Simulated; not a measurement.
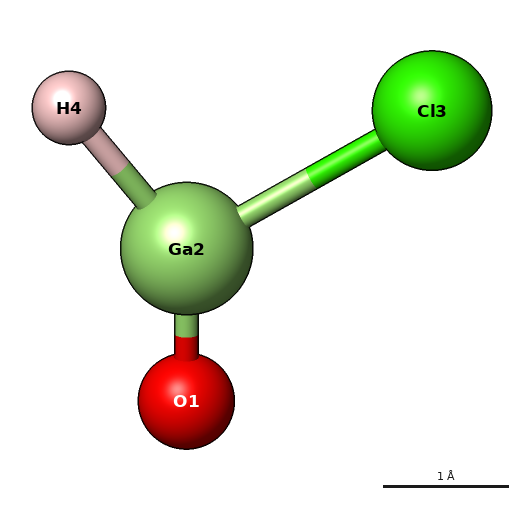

Figure made from data computed with an electronic-structure code.

The view is orthographic, and the bar gives the scale. Charge −1, singlet. Geometry: atoms displaced at random (about 0.1 Å) from a stationary point of GFN2-xTB.

Reconstruct the coordinates (Å) as seen: x to the right, y up, z towards the viewer, origin at the mean of the atomic positions.

```xyz
4
ClGaHO
O   -0.26  -1.48  -0.60
Ga  -0.25  -0.25  -0.13
Cl   1.71   0.85   0.33
H   -1.20   0.88   0.39
```

Timing: the CCSD(T)/def2-TZVPPD run behind this (4 atoms in its input) took 2.2 min of wall time on 4 threads (processor not recorded). The program was a development build.
